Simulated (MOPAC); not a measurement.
## CF3GaO: geometry relaxation (part 1 of 3)

- system: CF3GaO (Ga(CO)F3)
- method: PM3, closed shell, COSMO solvent dichloromethane (MOPAC 23.2.5)

The geometry comes from this level: GFN2-xTB.

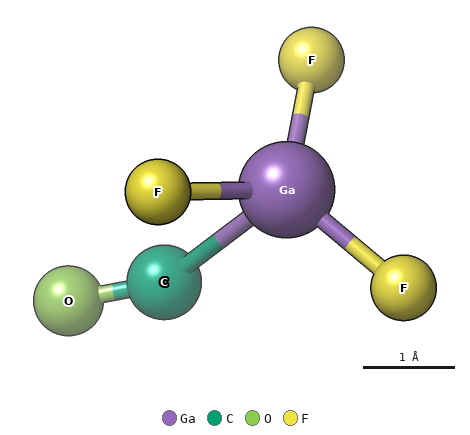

*The structure as given in the input (ball-and-stick view, seen at a tilt). Sticks mark near contacts.*

Bond lengths as drawn: C–Ga 2.17 Å, C–O 1.11 Å and F–Ga 1.71 to 1.74 Å.

### The input (mol.mop)
```
PM3 EPS=8.93 CYCLES=200 LBFGS SINGLET GNORM=0.05 AUX(PRECISION=6) THREADS=1


Ga
C 1 r2
O 2 r3 1 a3
F 1 r4 2 a4 3 d4
F 1 r5 4 a5 2 d5
F 1 r6 5 a6 4 d6

r2 2.173827
r3 1.107495
a3 146.501150
r4 1.720266
a4 98.469490
d4 -94.658250
r5 1.714208
a5 120.707340
d5 116.012230
r6 1.739694
a6 118.859500
d6 -158.478660

PM3 CHARGE=0 FORCE THERMO EPS=8.93 OLDGEO AUX(PRECISION=6) THREADS=1
vibrations at the optimised geometry
```

Machine: 1 thread of Arm Neoverse V2, 24 GiB of memory available, shared host.

Launched with:
```bash
mopac mol.mop
```

### What the program printed
```
MOPAC v23.2.5
PM3 CALCULATION RESULTS

 *  PM3        - The PM3 Hamiltonian to be used
 *  SINGLET    - SPIN STATE DEFINED AS A SINGLET
 *  EPS=8.93   - USE COSMO IMPLICIT SOLVATION MODEL
 *  LBFGS      - USE THE LBFGS GEOMETRY OPTIMIZER
 *  THREADS=1  - MULTI-THREADING NOT USED
 *  CYCLES=    - DO A MAXIMUM OF 200 STEPS
 *  GNORM      - EXIT WHEN GRADIENT NORM DROPS BELOW 0.050
 *  AUX        - OUTPUT AUXILIARY INFORMATION
PM3 EPS=8.93 CYCLES=200 LBFGS SINGLET GNORM=0.05 AUX(PRECISION=6) THREADS=1 SYMMETRY

  ATOM    CHEMICAL      BOND LENGTH      BOND ANGLE     TWIST ANGLE
 NUMBER    SYMBOL       (ANGSTROMS)      (DEGREES)       (DEGREES)
   (I)                     NA:I           NB:NA:I       NC:NB:NA:I       NA    NB    NC
     1      Ga          0.00000000       0.0000000       0.0000000        0     0     0
     2       C          2.17382700  *    0.0000000       0.0000000        1     0     0
     3       O          1.10749500  *  146.5011500  *    0.0000000        2     1     0
     4       F          1.72026600  *   98.4694900  *  -94.6582500  *     1     2     3
     5       F          1.71420800  *  120.7073400  *  116.0122300  *     1     4     2
     6       F          1.73969400  *  118.8595000  * -158.4786600  *     1     5     4

          CARTESIAN COORDINATES

    NO.       ATOM           X           Y           Z

     1        Ga          0.0000      0.0000      0.0000
     2         C          2.1738      0.0000      0.0000
     3         O          3.0974      0.6112      0.0000
     4         F         -0.2534     -0.1382      1.6959
     5         F         -0.5104     -1.2421     -1.0654
     6         F          0.2466      1.6012     -0.6339

           Empirical Formula: C O Ga F3  =     6 atoms

      MOLECULAR POINT GROUP   :   C1

 SINGLET STATE CALCULATION

      RHF CALCULATION, NO. OF DOUBLY OCCUPIED LEVELS = 17

          Geometry optimization using L-BFGS
 CYCLE:     1 TIME:   0.004 TIME LEFT:  2.00D  GRAD.:    65.159 HEAT: -272.4116
 CYCLE:     2 TIME:   0.004 TIME LEFT:  2.00D  GRAD.:    63.276 HEAT: -272.4541
 CYCLE:     3 TIME:   0.004 TIME LEFT:  2.00D  GRAD.:    21.898 HEAT: -273.4155
 CYCLE:     4 TIME:   0.004 TIME LEFT:  2.00D  GRAD.:    63.323 HEAT: -272.4540
 CYCLE:     5 TIME:   0.004 TIME LEFT:  2.00D  GRAD.:    21.911 HEAT: -273.4163
 CYCLE:     6 TIME:   0.004 TIME LEFT:  2.00D  GRAD.:    23.728 HEAT: -273.6307
 CYCLE:     7 TIME:   0.004 TIME LEFT:  2.00D  GRAD.:    35.037 HEAT: -274.4793
 CYCLE:     8 TIME:   0.004 TIME LEFT:  2.00D  GRAD.:    38.608 HEAT: -275.3986
 CYCLE:     9 TIME:   0.004 TIME LEFT:  2.00D  GRAD.:    62.415 HEAT: -275.8915
 CYCLE:    10 TIME:   0.004 TIME LEFT:  2.00D  GRAD.:    18.871 HEAT: -276.8990
[... 95 lines of further cycles ...]
 CYCLE:   106 TIME:   0.004 TIME LEFT:  2.00D  GRAD.:     0.247 HEAT: -285.9392
 CYCLE:   107 TIME:   0.008 TIME LEFT:  2.00D  GRAD.:     0.737 HEAT: -285.9565
 CYCLE:   108 TIME:   0.000 TIME LEFT:  2.00D  GRAD.:     1.194 HEAT: -285.9550
 CYCLE:   109 TIME:   0.004 TIME LEFT:  2.00D  GRAD.:     0.353 HEAT: -285.9464
 CYCLE:   110 TIME:   0.004 TIME LEFT:  2.00D  GRAD.:     1.355 HEAT: -285.9412
 CYCLE:   111 TIME:   0.004 TIME LEFT:  2.00D  GRAD.:     0.304 HEAT: -285.9396
 CYCLE:   112 TIME:   0.008 TIME LEFT:  2.00D  GRAD.:     0.406 HEAT: -285.9556
 CYCLE:   113 TIME:   0.004 TIME LEFT:  2.00D  GRAD.:     0.779 HEAT: -285.9355
 CYCLE:   114 TIME:   0.004 TIME LEFT:  2.00D  GRAD.:     1.648 HEAT: -285.9576
 CYCLE:   115 TIME:   0.004 TIME LEFT:  2.00D  GRAD.:     0.828 HEAT: -285.9378

           HEAT OF FORMATION IS ESSENTIALLY STATIONARY

          CURRENT BEST VALUE OF HEAT OF FORMATION =   -285.974489

 PM3 EPS=8.93 CYCLES=200 LBFGS SINGLET GNORM=0.05 AUX(PRECISION=6) THREADS=1 SYMMETRY

 Ga     0.00000000 +0    0.0000000 +0    0.0000000 +0     0     0     0
  C     1.80585158 +1    0.0000000 +0    0.0000000 +0     1     0     0
  O     1.11794401 +1  180.7731749 +1    0.0000000 +0     2     1     0
  F     1.72939856 +1  114.8389294 +1  -94.6016019 +1     1     2     3
  F     1.72965577 +1  103.4660623 +1  125.4460576 +1     1     4     2
  F     1.72966211 +1  103.7076562 +1 -108.0839265 +1     1     5     4

 -------------------------------------------------------------------------------
 PM3 EPS=8.93 CYCLES=200 LBFGS SINGLET GNORM=0.05 AUX(PRECISION=6) THREADS=1 SYMMETRY

     HERBERTS TEST WAS SATISFIED IN BFGS
     SCF FIELD WAS ACHIEVED

                              PM3 CALCULATION

          FINAL HEAT OF FORMATION =       -285.97449 KCAL/MOL =   -1196.51726 KJ/MOL
          VAN DER WAALS AREA      =        118.04 SQUARE ANGSTROMS

          DIELECTRIC ENERGY       =         -0.98579 EV
          COSMO AREA              =        118.04 SQUARE ANGSTROMS
          COSMO VOLUME            =        101.65 CUBIC ANGSTROMS

          GRADIENT NORM           =          1.11185          =       0.45391 PER ATOM
          IONIZATION POTENTIAL    =         14.612219 EV
          HOMO LUMO ENERGIES (EV) =        -14.612 -1.911
          NO. OF FILLED LEVELS    =         17
          MOLECULAR WEIGHT        =        154.7406         POINT GROUP:  C3v

          MOLECULAR DIMENSIONS (Angstroms)

            Atom       Atom       Distance
            F     6    O     3     3.97377
            F     4    F     5     2.71582
            F     4    O     3     2.16551

          SCF CALCULATIONS        =        118

          WALL-CLOCK TIME         =      0.496 SECONDS
          COMPUTATION TIME        =      0.365 SECONDS

  ATOM    CHEMICAL      BOND LENGTH      BOND ANGLE     TWIST ANGLE
 NUMBER    SYMBOL       (ANGSTROMS)      (DEGREES)       (DEGREES)
   (I)                     NA:I           NB:NA:I       NC:NB:NA:I       NA    NB    NC
     1      Ga          0.00000000       0.0000000       0.0000000        0     0     0
     2       C          1.80585158  *    0.0000000       0.0000000        1     0     0
     3       O          1.11794401  *  180.7731749  *    0.0000000        2     1     0
     4       F          1.72939856  *  114.8389294  *  -94.6016019  *     1     2     3
     5       F          1.72965577  *  103.4660623  *  125.4460576  *     1     4     2
     6       F          1.72966211  *  103.7076562  * -108.0839265  *     1     5     4

                             CARTESIAN COORDINATES

   1   Ga        0.000000000     0.000000000     0.000000000
   2    C        1.805851576     0.000000000     0.000000000
   3    O        2.923693801    -0.015085580     0.000000000
   4    F       -0.726466328     0.125909197    -1.564357031
   5    F       -0.716073709     1.303728669     0.882745199
   6    F       -0.734246654    -1.409391191     0.682809892

           Empirical Formula: C O Ga F3  =     6 atoms

      MOLECULAR POINT GROUP   :   C3v

                  EIGENVALUES
 -42.62183 -24.82522 -21.52918 -18.63035 -18.62199 -17.75561 -17.74917 -17.47227
 -15.43233 -15.15202 -15.14630 -14.95057 -14.94376 -14.86645 -14.81973 -14.61822
 -14.61222  -1.91065  -1.76378  -1.75569  -0.70927  -0.68477  -0.67909   4.24987

              NET ATOMIC CHARGES AND DIPOLE CONTRIBUTIONS

  ATOM NO.   TYPE          CHARGE      No. of ELECS.   s-Pop       p-Pop
    1         Ga           0.997501        2.0025     0.90660     1.09590
    2          C           0.260826        3.7392     1.56017     2.17900
    3          O           0.081023        5.9190     1.79749     4.12149
    4          F          -0.446570        7.4466     1.64370     5.80287
    5          F          -0.446735        7.4467     1.64408     5.80265
    6          F          -0.446044        7.4460     1.64353     5.80251
 DIPOLE           X         Y         Z       TOTAL
 POINT-CHG.     8.068    -0.054    -0.002     8.068
 HYBRID         1.102    -0.007     0.001     1.102
 SUM            9.170    -0.061    -0.000     9.171

          ATOMIC ORBITAL ELECTRON POPULATIONS

     Atom    s        px        py        pz
    1 Ga   0.90660   0.34174   0.37719   0.37697
    2  C   1.56017   0.96559   0.60642   0.60700
    3  O   1.79749   1.35263   1.38472   1.38413
    4  F   1.64370   1.94229   1.96082   1.89976
    5  F   1.64408   1.94290   1.91817   1.94158
    6  F   1.64353   1.94166   1.91141   1.94944

                              PM3 CALCULATION RESULTS

 *  PM3        - The PM3 Hamiltonian to be used
 *
 *
 *
 *                 CHARGE ON SYSTEM = 0
 *
 *
 *
 *  EPS=8.93   - USE COSMO IMPLICIT SOLVATION MODEL
 *  OLDGEO     - PREVIOUS GEOMETRY TO BE USED
 *  FORCE      - FORCE CALCULATION SPECIFIED
 *  THREADS=1  - MULTI-THREADING NOT USED
 *  AUX        - OUTPUT AUXILIARY INFORMATION
 *  THERMO     - THERMODYNAMIC QUANTITIES TO BE CALCULATED
PM3 CHARGE=0 FORCE THERMO EPS=8.93 OLDGEO AUX(PRECISION=6) THREADS=1
 vibrations at the optimised geometry

  ATOM    CHEMICAL      BOND LENGTH      BOND ANGLE     TWIST ANGLE
 NUMBER    SYMBOL       (ANGSTROMS)      (DEGREES)       (DEGREES)
   (I)                     NA:I           NB:NA:I       NC:NB:NA:I       NA    NB    NC
     1      Ga          0.00000000       0.0000000       0.0000000        0     0     0
     2       C          1.80585158  *    0.0000000       0.0000000        1     0     0
     3       O          1.11794401  *  180.7731749  *    0.0000000        2     1     0
     4       F          1.72939856  *  114.8389294  *  -94.6016019  *     1     2     3
     5       F          1.72965577  *  103.4660623  *  125.4460576  *     1     4     2
     6       F          1.72966211  *  103.7076562  * -108.0839265  *     1     5     4

          CARTESIAN COORDINATES

    NO.       ATOM           X           Y           Z

     1        Ga          0.0000      0.0000      0.0000
     2         C          1.8059      0.0000      0.0000
     3         O          2.9237     -0.0151      0.0000
     4         F         -0.7265      0.1259     -1.5644
     5         F         -0.7161      1.3037      0.8827
     6         F         -0.7342     -1.4094      0.6828

           Empirical Formula: C O Ga F3  =     6 atoms

      MOLECULAR POINT GROUP   :   C3v

      RHF CALCULATION, NO. OF DOUBLY OCCUPIED LEVELS = 17

          HEAT OF FORMATION =    -285.979656 KCALS/MOLE

          CARTESIAN COORDINATE DERIVATIVES

   NUMBER  ATOM         X            Y            Z

     1      Ga      0.027105     0.352740     0.359576
     2       C     -0.655531    -0.659031    -0.002417
     3       O      0.770492     0.262178     0.019583
     4       F      0.097925    -0.071634    -0.329298
     5       F      0.038779    -0.040798     0.080259
     6       F     -0.278770     0.156545    -0.127703

 DIPOLE           X         Y         Z       TOTAL
 POINT-CHG.     8.068     0.054     0.002     8.069
 HYBRID         1.102     0.007    -0.001     1.102
 SUM            9.171     0.061     0.000     9.171

          GRADIENT NORM =   1.42568

                              **** WARNING ****

           GRADIENT IS VERY LARGE FOR A THERMO CALCULATION
           RESULTS ARE LIKELY TO BE INACCURATE IF THERE ARE
           ANY LOW-LYING VIBRATIONS (LESS THAN ABOUT 400CM-1)
           GRADIENT NORM SHOULD BE LESS THAN ABOUT 1.0 FOR THERMO
           TO GIVE ACCURATE RESULTS

          MOLECULAR WEIGHT =  154.74

          ROTATIONAL CONSTANTS IN CM(-1)

          A =    0.11999398   B =    0.06214688   C =    0.06206303

           PRINCIPAL MOMENTS OF INERTIA IN UNITS OF 10**(-40)*GRAM-CM**2

          A =      233.2846   B =      450.4289   C =      451.0375

          ORIENTATION OF MOLECULE IN FORCE CALCULATION

    NO.       ATOM         X         Y         Z

     1         Ga      -0.1752    0.0009    0.0001
     2          C       1.6306    0.0009    0.0001
     3          O       2.7485    0.0160    0.0001
     4          F      -0.9017   -0.1250    1.5645
     5          F      -0.8913   -1.3028   -0.8826
     6          F      -0.9095    1.4103   -0.6827

    FIRST DERIVATIVES WILL BE USED IN THE CALCULATION OF SECOND DERIVATIVES

          ESTIMATED TIME TO COMPLETE CALCULATION =        0.28 SECONDS

    FOR POINT-GROUP C3v  THERE ARE   6 UNIQUE SYMMETRY FUNCTIONS.

 STEP:   1 TIME =     0.01 SECS, INTEGRAL =      0.01 TIME LEFT: 172799.98
 STEP:   2 TIME =     0.01 SECS, INTEGRAL =      0.02 TIME LEFT: 172799.98
 STEP:   3 TIME =     0.01 SECS, INTEGRAL =      0.02 TIME LEFT: 172799.97
 STEP:   4 TIME =     0.00 SECS, INTEGRAL =      0.03 TIME LEFT: 172799.96
 STEP:   5 TIME =     0.01 SECS, INTEGRAL =      0.04 TIME LEFT: 172799.96
 STEP:   6 TIME =     0.01 SECS, INTEGRAL =      0.04 TIME LEFT: 172799.95
 STEP:   7 TIME =     0.01 SECS, INTEGRAL =      0.05 TIME LEFT: 172799.94
 STEP:   8 TIME =     0.01 SECS, INTEGRAL =      0.06 TIME LEFT: 172799.93
 STEP:   9 TIME =     0.00 SECS, INTEGRAL =      0.06 TIME LEFT: 172799.93
 STEP:  10 TIME =     0.00 SECS, INTEGRAL =      0.07 TIME LEFT: 172799.93
 STEP:  11 TIME =     0.00 SECS, INTEGRAL =      0.07 TIME LEFT: 172799.92
 STEP:  12 TIME =     0.01 SECS, INTEGRAL =      0.08 TIME LEFT: 172799.91
 STEP:  13                       INTEGRAL =      0.08 TIME LEFT: 172799.91
 STEP:  14                       INTEGRAL =      0.08 TIME LEFT: 172799.91
 STEP:  15                       INTEGRAL =      0.08 TIME LEFT: 172799.91
 STEP:  16                       INTEGRAL =      0.08 TIME LEFT: 172799.91
 STEP:  17                       INTEGRAL =      0.08 TIME LEFT: 172799.91
 STEP:  18                       INTEGRAL =      0.08 TIME LEFT: 172799.91

(To convert to Hartree/Bohr^2, multiply by (10^(-21) x N x a0^2)/(4.184 x 627.51) =  0.0642)

           FORCE MATRIX IN MILLIDYNES/ANGSTROM

                 Ga  1       C  2       O  3       F  4       F  5       F  6
 ------------------------------------------------------------------------------
    Ga    1  17.999238
     C    2   2.908919  26.626433
     O    3   0.361436  23.441868  23.161905
     F    4   9.120524   0.275242   0.101838   9.677129
     F    5   9.176869   0.145905   0.066741   0.354525   9.677129
     F    6   9.186751   0.214817   0.068412   0.322559   0.354525   9.677129

          HEAT OF FORMATION =    -285.979656 KCALS/MOLE

          ZERO POINT ENERGY      10.194 KCAL/MOL

           NORMAL COORDINATE ANALYSIS (Total motion = 1 Angstrom)

   Root No.       1         2         3         4         5         6         7         8

                 1 E       1 E       2 E       2 E       1 A1      3 E       3 E       2 A1

                  52.4      52.5     171.8     171.8     172.7     227.4     227.4     468.5

           1    0.0001    0.0003    0.0001   -0.0003    0.1043    0.0003   -0.0002   -0.1273
           2   -0.0279   -0.0775    0.0255   -0.0276    0.0003   -0.0872    0.0328   -0.0005
           3   -0.0779    0.0278   -0.0275   -0.0256   -0.0001   -0.0328   -0.0872    0.0000
           4    0.0002    0.0007   -0.0002    0.0001    0.1133   -0.0018    0.0009    0.3317
           5   -0.0551   -0.1533    0.1090   -0.1173   -0.0000    0.4434   -0.1667    0.0014
           6   -0.1542    0.0548   -0.1176   -0.1087   -0.0001    0.1668    0.4432   -0.0001
           7   -0.0003   -0.0013    0.0002   -0.0003    0.1143    0.0003   -0.0002    0.3699
           8    0.1047    0.2906    0.0186   -0.0198    0.0006   -0.0844    0.0319    0.0015
           9    0.2920   -0.1042   -0.0203   -0.0181   -0.0000   -0.0318   -0.0845   -0.0000
          10    0.1827   -0.0814   -0.1458   -0.1168   -0.1837    0.0272    0.0949   -0.0180
          11    0.0346    0.0769   -0.1752    0.2341    0.0098    0.1167   -0.0309   -0.0041
          12    0.0137    0.0011   -0.1063   -0.0555   -0.1256   -0.0028   -0.0429    0.0539
          13   -0.1620   -0.1170   -0.0273    0.1862   -0.1833   -0.0958   -0.0231   -0.0177
          14   -0.0209    0.0441   -0.1491   -0.1208    0.1033   -0.0177   -0.0745   -0.0448
          15    0.0471   -0.0525    0.2493   -0.0306    0.0704   -0.0469    0.0911   -0.0305
          16   -0.0208    0.1979    0.1725   -0.0681   -0.1838    0.0682   -0.0715   -0.0181
          17    0.0352    0.0155    0.1460    0.0788   -0.1145    0.0120    0.0635    0.0487
          18    0.0766    0.0027    0.0494    0.2643    0.0555    0.0915    0.0629   -0.0235

   Root No.       9        10        11        12

                 3 A1      4 E       4 E       4 A1

                1014.5    1056.2    1056.2    2459.5

           1    0.0998   -0.0001    0.0007   -0.0076
           2    0.0004    0.0156   -0.1693    0.0000
           3   -0.0000   -0.1524   -0.0173    0.0000
           4   -0.0026   -0.0000    0.0000    0.5853
           5    0.0003    0.0002   -0.0039    0.0020
           6    0.0001   -0.0033   -0.0004   -0.0002
           7   -0.0102    0.0000    0.0000   -0.4056
           8    0.0005   -0.0002   -0.0007   -0.0024
           9    0.0002   -0.0004   -0.0001    0.0001
          10   -0.1186   -0.1759   -0.0050   -0.0002
          11   -0.0209   -0.0304   -0.0081    0.0002
          12    0.2701    0.3818    0.0103    0.0002
          13   -0.1175    0.0835    0.1707   -0.0006
          14   -0.2245    0.1551    0.3074    0.0000
          15   -0.1526    0.0979    0.2139   -0.0001
          16   -0.1200    0.0929   -0.1683    0.0002
          17    0.2434   -0.1819    0.3250    0.0005
          18   -0.1176    0.0820   -0.1603   -0.0001

           MASS-WEIGHTED COORDINATE ANALYSIS (NORMAL COORDINATES)

   Root No.       1         2         3         4         5         6         7         8

                 1 E       1 E       2 E       2 E       1 A1      3 E       3 E       2 A1

                  52.4      52.5     171.8     171.8     172.7     227.4     227.4     468.5
```
